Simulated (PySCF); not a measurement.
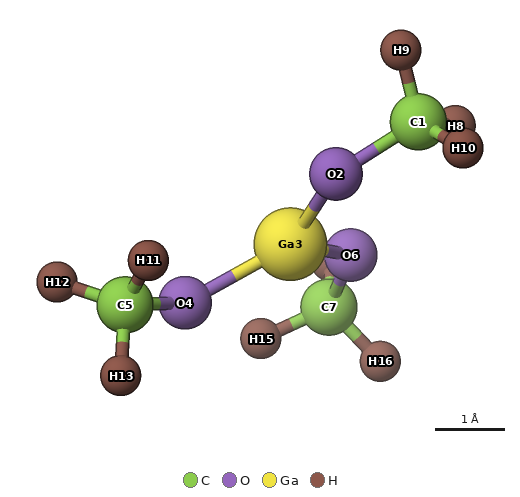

**Figure 1.** The input geometry (ball-and-stick view, seen at an oblique angle; atoms are numbered from 1 in the order of the input). Sticks mark near contacts. Bond lengths as drawn: C–H 1.09 Å, C–O 1.42 Å and Ga–O 1.77 Å.

**NMR shielding calculation of C3H9GaO3**

C3H9GaO3, SMILES C[O][Ga]([O]C)[O]C, computed with GIAO PBE0/6-31G NMR shielding, non-relativistic, gas phase (PySCF 2.14.0).

The geometry comes from this level: GFN2-xTB. It belongs to a series of runs on one base structure; here: PBE0/6-31G; grid level 4. Figures and captions count atoms from 1; the log counts them from 0 in places.

Input
```
{"job": {"kind": "nmr", "xc": "PBE0", "basis": "6-31G", "pop": true, "grid": 4}, "charge": 0, "multiplicity": 1}
C     -0.804962     2.772124     0.091224
O      0.177008     1.757556     0.220894
Ga     0.011003     0.010710     0.004594
O      1.397253    -1.062028     0.227509
C      2.739823    -0.762556     0.569601
O     -1.563015    -0.665277    -0.429640
C     -1.938872    -2.011175    -0.666398
H     -1.793692     2.368246    -0.137404
H     -0.855192     3.323186     1.033827
H     -0.504017     3.448986    -0.712340
H      2.895993     0.302421     0.753905
H      2.996397    -1.320737     1.473762
H      3.387552    -1.079805    -0.251665
H     -2.802202    -2.237778    -0.035085
H     -1.135496    -2.714116    -0.436021
H     -2.215180    -2.120814    -1.718175
```

The first line tells a small driver script what to run in PySCF; the rest is the geometry in Å.

Launched with:
```bash
OMP_NUM_THREADS=1 python <driver script> task.json out
```

Output
```
coarse grid: 60744 points
cycle   1  E = -2268.9851769175  dE =  2.514e-01  |g| = 1.097e+00  |ddm| = 3.741e+00
cycle   2  E = -2268.5588598644  dE =  4.263e-01  |g| = 1.838e+00  |ddm| = 2.605e+00
cycle   3  E = -2269.2259329234  dE = -6.671e-01  |g| = 4.641e-02  |ddm| = 1.693e+00
cycle   4  E = -2269.2261717382  dE = -2.388e-04  |g| = 3.050e-02  |ddm| = 5.214e-02
cycle   5  E = -2269.2263498347  dE = -1.781e-04  |g| = 2.196e-03  |ddm| = 2.244e-02
cycle   6  E = -2269.2263510230  dE = -1.188e-06  |g| = 8.377e-04  |ddm| = 3.847e-03
final grid: 342360 points
cycle   7  E = -2269.2263588551  dE =  1.862e-07  |g| = 1.331e-03  |ddm| = 1.836e-03
cycle   8  E = -2269.2263581323  dE =  7.228e-07  |g| = 2.338e-03  |ddm| = 2.886e-03
cycle   9  E = -2269.2263591743  dE = -1.042e-06  |g| = 1.971e-04  |ddm| = 1.916e-03
cycle  10  E = -2269.2263591797  dE = -5.418e-09  |g| = 9.451e-06  |ddm| = 1.312e-04
cycle  11  E = -2269.2263591797  dE = -2.638e-11  |g| = 5.619e-06  |ddm| = 1.567e-05
```

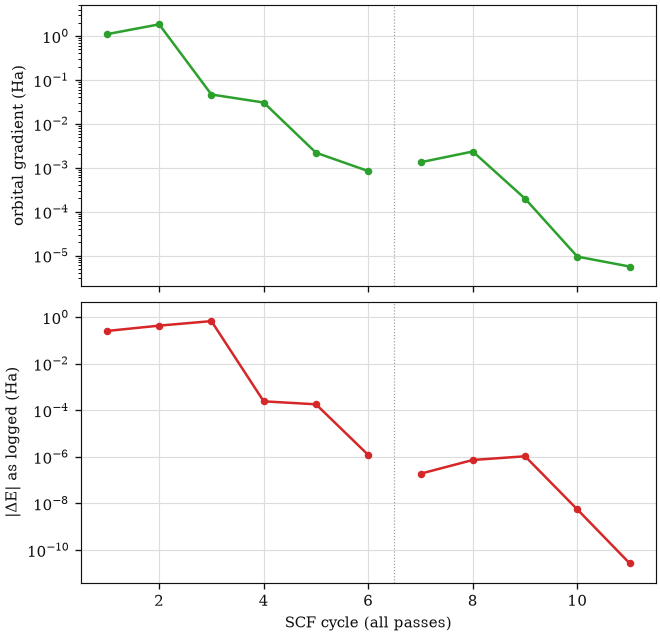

**Figure 2.** Convergence of the self-consistent field: orbital gradient and size of the energy change against the SCF cycle. The dotted line marks the change from a coarse to the final integration grid. The first 6 cycles use a coarse grid, the final grid takes over at cycle 7, and the field converges after 11 cycles in all.

```
converged SCF energy = -2269.2263591797

GIAO shielding tensors (ppm)
atom      isotropic    diamagn.    paramagn.     s11        s22        s33       span
  0 C      146.029     240.480     -94.450    117.615    122.055    198.418     80.803
  1 O      307.757     396.556     -88.798    215.393    345.843    362.037    146.644
  2 Ga    1852.552    2633.979    -781.427   1636.015   1958.935   1962.706    326.691
  3 O      308.743     396.821     -88.078    218.142    346.464    361.623    143.481
  4 C      145.967     240.301     -94.334    117.507    121.966    198.428     80.921
  5 O      308.628     396.699     -88.071    217.080    347.606    361.198    144.118
  6 C      146.040     240.444     -94.403    117.622    122.136    198.364     80.742
  7 H       28.747      28.318       0.429     22.758     28.033     35.449     12.691
  8 H       28.729      28.345       0.384     24.056     26.193     35.939     11.882
  9 H       28.746      28.329       0.417     24.132     26.170     35.937     11.805
 10 H       28.773      28.297       0.476     22.867     27.927     35.524     12.658
 11 H       28.721      28.295       0.427     24.041     26.197     35.926     11.886
 12 H       28.734      28.281       0.453     24.096     26.178     35.928     11.832
 13 H       28.717      28.341       0.376     24.007     26.213     35.930     11.923
 14 H       28.762      28.332       0.430     22.837     27.962     35.489     12.652
 15 H       28.761      28.305       0.457     24.158     26.184     35.942     11.785
```

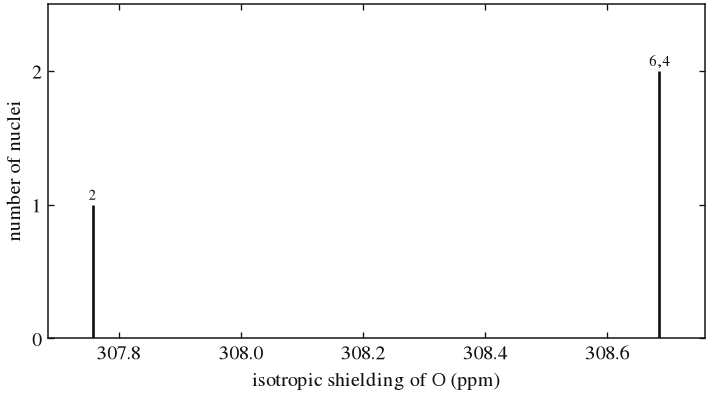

**Figure 3.** Isotropic shieldings of the oxygen nuclei in this fixed geometry, labelled by atom number; shielding grows to the right, so chemical shift grows to the left. The least shielded is O2 (307.8 ppm), the most shielded O4 (308.7 ppm).

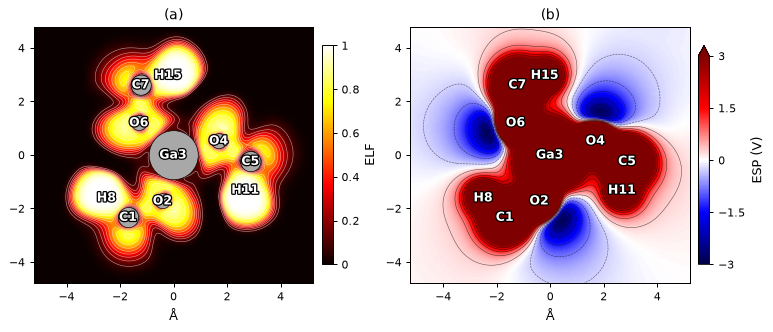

**Figure 4.** (a) electron localisation function; (b) molecular electrostatic potential on the plane of atoms O4, C5 and H11. Grey discs, where drawn, cover atomic cores. Atoms in the plane: C, O, Ga and H. Ga–O (1.77 Å): the ELF peaks at about 0.80 in the valence shell of O, 0.6 Å from its nucleus, and is about 0.20 at the midpoint. C–H (1.09 Å): the ELF climbs to about 1 towards the hydrogen, as it does in any bond to H; a covalent bond by its length.

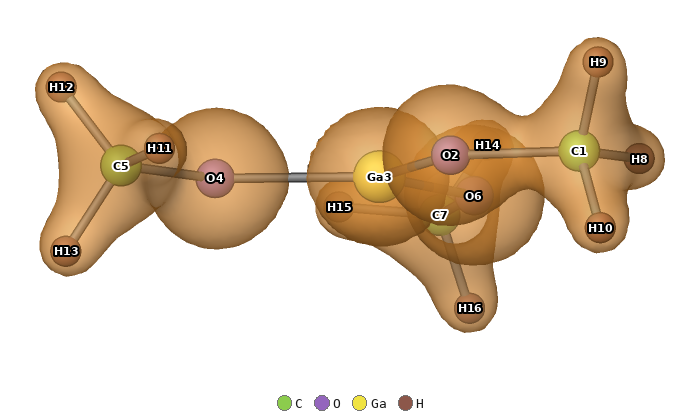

**Figure 5.** Isosurface of the total electron density at 1 e/Å³ (orange), seen from the side. At this value the surface falls into four separate pieces. It is pinched off along the Ga–O (1.77 Å) contacts. On the grid the lowest density along these lines, outside the cores, is 1.6 e/Å³ (C–O, 1.42 Å), 0.87 e/Å³ (Ga–O, 1.77 Å) and 1.8 e/Å³ (C–H, 1.09 Å).

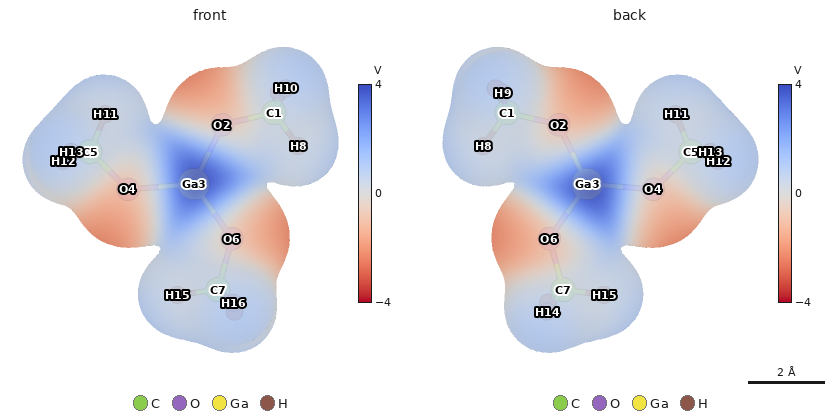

**Figure 6.** The molecular electrostatic potential painted on the density surface at 0.004 e/bohr³, seen face on and from behind; the colour scale runs from red (negative) to blue (positive).

Results in brief

| quantity | value |
| --- | --- |
| outcome | converged |
| total energy | −2269.226359 hartree |
| HOMO | −7.45 eV |
| LUMO | −0.72 eV |
| dipole moment | 0.06 D |
| isotropic shielding, C | 146.0 to 146.0 ppm |
| isotropic shielding, O | 307.8 to 308.7 ppm |
| isotropic shielding, Ga | 1852.6 ppm |
| isotropic shielding, H | 28.7 to 28.8 ppm |
| hardware | 1 CPU thread, shared host |
| wall time | 30 s |
| peak memory | 0.6 GiB |

Remarks

Settings chosen away from the usual ones: PBE0/6-31G; grid level 4. Spin–orbit coupling is left out, which matters for the heavy atoms.

Hardware used: one thread of Arm Neoverse V1. The machine was shared with other jobs.
